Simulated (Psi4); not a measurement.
# A workflow on ZnH2O2 (SMILES [OH][Zn][OH])

We compute a geometry optimisation (PBEh-3c/def2-mSVP), then the harmonic vibrations of ZnH2O2. 

The calculation is run with Psi4 1.11.

### 1 The system as given

ZnH2O2: 5 atoms, total charge 0, spin state singlet. SMILES: `[OH][Zn][OH]`. The shape comes from GFN2-xTB, which is rough for such elements, and wasn't checked as a minimum. The run starts from this shape.

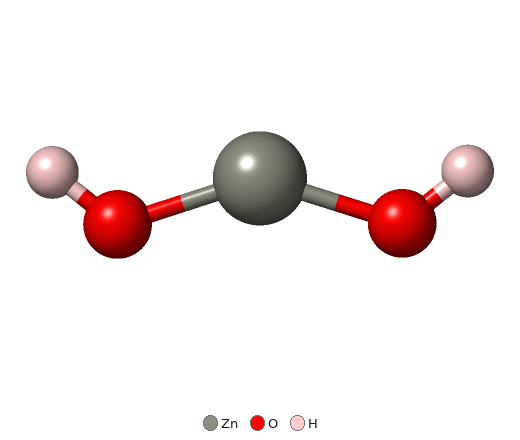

The structure, seen from a chosen angle (zinc grey, oxygen red, hydrogen pink).

### 2 A geometry optimisation at PBEh-3c/def2-mSVP (density fitting) (run 1)

Contents of input.in:

```
memory 1600 MB

molecule {
  0 1
  Zn     0.151180     0.093360    -0.007670
  O     -0.469700     0.242230     1.575290
  H     -0.047260     0.755810     2.260590
  O     -0.110550    -0.605090    -1.542060
  H      0.476330    -0.486310    -2.286150
}

set globals {
  reference rks
  geom_maxiter 60
}

energy_value, wavefunction = optimize("pbeh-3c", return_wfn=True)
```

Launch:

```console
$ psi4 input.in input.out -n 1
```

input.out:

```text
[...]
  Running in c1 symmetry.
[...]
  Nuclear repulsion =  183.723740984777663
[...]
  Multiplicity = 1
[...]
  Nalpha       = 24
  Nbeta        = 24
[...]
    Number of basis functions: 65
[...]
   @DF-RKS iter   1: -1928.11903137079912   -1.87770e+00   3.38907e-02 DIIS/ADIIS
[...]
   @DF-RKS iter   7: -1929.77657342933048    3.18323e-12   2.11156e-09 DIIS
[...]
    Orbital Energies [Eh]
    ---------------------
    Doubly Occupied:
       1A   -348.728402     2A    -42.812457     3A    -37.691008
       4A    -37.690122     5A    -37.686687     6A    -19.448477
       7A    -19.448404     8A     -5.071824     9A     -3.415913
      10A     -3.413744    11A     -3.409934    12A     -1.043031
      13A     -1.031314    14A     -0.623034    15A     -0.612744
      16A     -0.604967    17A     -0.601409    18A     -0.601407
      19A     -0.484399    20A     -0.483602    21A     -0.366437
      22A     -0.344273    23A     -0.342440    24A     -0.317598
[...]
  @DF-RKS Final Energy: -1929.77657342933048
   => Energetics <=
    Nuclear Repulsion Energy =            179.0023280252443385
    One-Electron Energy =               -3049.0881554382613103
    Two-Electron Energy =                 992.0456428412353489
    DFT Exchange-Correlation Energy =     -51.7475783611279851
    Empirical Dispersion Energy =           0.0111895035791003
    VV10 Nonlocal Energy =                  0.0000000000000000
    Total Energy =                      -1929.7765734293304831
[...]
 Multipole Moments:
 ------------------------------------------------------------------------------------
     Multipole            Electronic (a.u.)      Nuclear  (a.u.)        Total (a.u.)
 ------------------------------------------------------------------------------------
 L = 1.  Multiply by 2.5417464519 to convert [e a0] to [Debye]
 Dipole X            :         -0.0171910            1.0157925            0.9986015
 Dipole Y            :         -0.0116546            0.6385066            0.6268520
 Dipole Z            :          0.0011931           -0.0571413           -0.0559482
 Magnitude           :                                                    1.1803722
[...]
  -Total Gradient:
     Atom            X                  Y                   Z
    ------   -----------------  -----------------  -----------------
       1       -0.000042362931    -0.000035116094     0.000005722098
       2        0.000045873707    -0.000003374499    -0.000137329288
       3       -0.000016600709    -0.000011212735     0.000019336790
       4        0.000019577181     0.000050258465     0.000128354531
       5       -0.000016389708    -0.000007269745    -0.000015406376
[...]
    Final optimized geometry and variables:
    Molecular point group: c1
    Full point group: C1
    Geometry (in Angstrom), charge = 0, multiplicity = 1:
    ZN           0.023037931034     0.014398221690    -0.001274301089
    O           -0.275057074248     0.403617146747     1.681001123887
    H            0.334948027324     0.967848928848     2.157303360940
    O            0.108902598106    -0.507706112980    -1.671746415178
    H            0.840684108214    -0.229200706373    -2.223349845411
    Psi4 run time: 0:00:26.78
[...]
```

The script printed:

```text
Optimizer: Optimization complete!
```

It took 29 s on 1 thread of AMD EPYC 7R13 (Zen 3), shared host; peak memory 0.42 GiB.

The path in brief:

| step | energy from the first frame kept (eV) | largest force (eV/Å) |
| --- | --- | --- |
| 0 | 0.0000 | 1.4754 |
| 1 | -0.1693 | 0.5552 |
| 2 | -0.2375 | 0.3400 |
| 3 | -0.2727 | 0.1271 |
| 4 | -0.2775 | 0.0270 |
| 5 | -0.2776 | 0.0183 |
| 6 | -0.2777 | 0.0074 |

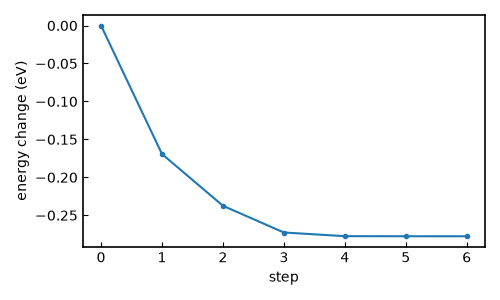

Energy along the run.

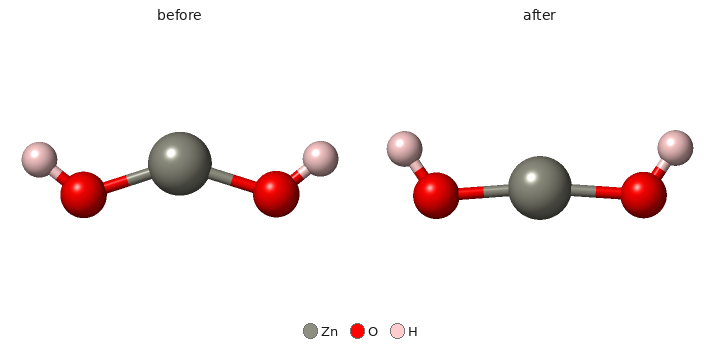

Before and after, at one scale.

After the run. Bond lengths: Zn1–O2 1.752 Å, Zn1–O4 1.752 Å, O2–H3 0.958 Å, O4–H5 0.958 Å. Angles: O2–Zn1–O4 171.8°, Zn1–O2–H3 120.0°, Zn1–O4–H5 120.0°.

### 3 The harmonic vibrations at PBEh-3c/def2-mSVP (density fitting) (run 2)

Contents of h2o2zn.xyz:

```xyz
5
H2O2Zn
Zn     0.031372     0.018851    -0.001117
O     -0.266723     0.408070     1.681159
H      0.343282     0.972302     2.157461
O      0.117237    -0.503253    -1.671589
H      0.849018    -0.224748    -2.223192
```

Contents of h2o2zn.py:

```python
import psi4

psi4.set_memory(1600000000)
psi4.set_num_threads(1)
psi4.set_output_file('run.log', False)

with open('h2o2zn.xyz') as f:
    atoms = ''.join(f.readlines()[2:])
mol = psi4.geometry('0 1\n' + atoms + 'symmetry c1')

psi4.set_options({
    't': 298.15,
    'rotational_symmetry_number': 2,
})

E, wfn = psi4.frequency('pbeh-3c', molecule=mol, return_wfn=True)
print(f'pbeh-3c energy: {E:.10f} Eh')
print('wavenumbers / cm^-1:', wfn.frequencies().np.round(1))
for k in ('ZPVE', 'ENTHALPY', 'GIBBS FREE ENERGY'):
    print(f'{k}: {psi4.variable(k):.8f} Eh')
```

Launch:

```console
$ python h2o2zn.py
```

run.log:

```text
[...]
  Running in c1 symmetry.
[...]
  Nuclear repulsion =  179.004374806852553
[...]
  Multiplicity = 1
[...]
  Nalpha       = 24
  Nbeta        = 24
[...]
    Number of basis functions: 65
[...]
   @DF-RKS iter   1: -1928.14813070766695   -2.04089e+00   3.36720e-02 DIIS/ADIIS
[...]
   @DF-RKS iter  13: -1929.77657053973257   -3.41061e-12   9.48118e-10 DIIS
[...]
    Orbital Energies [Eh]
    ---------------------
    Doubly Occupied:
       1A   -348.728365     2A    -42.812420     3A    -37.690971
       4A    -37.690084     5A    -37.686649     6A    -19.448551
       7A    -19.448401     8A     -5.071790     9A     -3.415879
      10A     -3.413710    11A     -3.409901    12A     -1.042805
      13A     -1.031065    14A     -0.622982    15A     -0.612695
      16A     -0.604936    17A     -0.601375    18A     -0.601373
      19A     -0.484308    20A     -0.483474    21A     -0.366346
      22A     -0.344222    23A     -0.342348    24A     -0.317541
[...]
  @DF-RKS Final Energy: -1929.77657053973257
   => Energetics <=
    Nuclear Repulsion Energy =            178.9945595226890305
    One-Electron Energy =               -3049.0757473877170014
    Two-Electron Energy =                 992.0406061256049952
    DFT Exchange-Correlation Energy =     -51.7471651236221888
    Empirical Dispersion Energy =           0.0111763233126135
    VV10 Nonlocal Energy =                  0.0000000000000000
    Total Energy =                      -1929.7765705397325746
[...]
 Multipole Moments:
 ------------------------------------------------------------------------------------
     Multipole            Electronic (a.u.)      Nuclear  (a.u.)        Total (a.u.)
 ------------------------------------------------------------------------------------
 L = 1.  Multiply by 2.5417464519 to convert [e a0] to [Debye]
 Dipole X            :         -0.0175579            1.0157924            0.9982345
 Dipole Y            :         -0.0118798            0.6385069            0.6266271
 Dipole Z            :          0.0018212           -0.0595359           -0.0577147
 Magnitude           :                                                    1.1800274
[...]
  -Total Gradient:
     Atom            X                  Y                   Z
    ------   -----------------  -----------------  -----------------
       1       -0.000111616555    -0.000077761324     0.000016958834
       2        0.000056587006     0.000001406032    -0.000142576781
       3       -0.000018509257    -0.000010078771     0.000023340075
       4       -0.001190295133    -0.000353656212     0.001202837110
       5        0.001254022258     0.000433404316    -0.001099633675
[...]
  ==> Harmonic Vibrational Analysis <==
[...]
  Freq [cm^-1]                165.3994i            164.6378            171.5332
[...]
  IR activ [km/mol]             0.0051             16.9206              0.2091
[...]
  Freq [cm^-1]                 629.4361            727.8991            805.7127
[...]
  IR activ [km/mol]             3.2976             263.0614            88.1827
[...]
  Freq [cm^-1]                 815.7983           3980.3660           3981.1910
[...]
  IR activ [km/mol]             4.9607             74.8845             31.4017
[...]
  Total E_0, Enthalpy at 0 [K]                                                        -1929.75088351 [Eh]
[...]
  Total H, Enthalpy at  298.15 [K]                                                    -1929.74548466 [Eh]
[...]
  Total G, Gibbs energy at  298.15 [K]                                                -1929.77659030 [Eh]
[...]
```

Standard output:

```text
Warning: thermodynamics relations excluded imaginary frequencies: ['165.3994i']
Warning: used thermodynamics relations inappropriate for low-frequency modes: ['164.6378' '171.5332']
pbeh-3c energy: -1929.7765734313 Eh
wavenumbers / cm^-1: [-165.4  164.6  171.5  629.4  727.9  805.7  815.8 3980.4 3981.2]
ZPVE: 0.02568993 Eh
ENTHALPY: -1929.74548466 Eh
GIBBS FREE ENERGY: -1929.77659030 Eh
```

Run time: 1.9 min. Hardware: 1 thread of AMD EPYC 7R13 (Zen 3), shared host; peak memory 0.46 GiB.

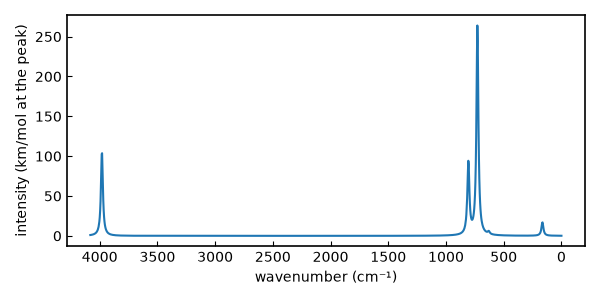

Harmonic infrared spectrum, unscaled, lines broadened by 10 cm⁻¹.

### 4 Summary of results

```
                                             quantity                  value
    run 1, PBEh-3c/def2-mSVP: total energy at the end         -1929.77657 Eh
              run 1, PBEh-3c/def2-mSVP: dipole moment                 3.00 D
                run 1, PBEh-3c/def2-mSVP: HOMO energy               -8.64 eV
                run 1, PBEh-3c/def2-mSVP: LUMO energy               -0.04 eV
              run 1, PBEh-3c/def2-mSVP: HOMO–LUMO gap                8.60 eV
 run 2, PBEh-3c/def2-mSVP: lowest harmonic wavenumber  165i cm⁻¹ (imaginary)
run 2, PBEh-3c/def2-mSVP: highest harmonic wavenumber              3981 cm⁻¹
```

**Reading.** The optimisation (run 1, PBEh-3c/def2-mSVP) took 7 steps and changed the energy by -0.278 eV. 1 mode is imaginary (lowest 165i cm⁻¹): a first-order saddle point, unless the integration grid spoils the Hessian.
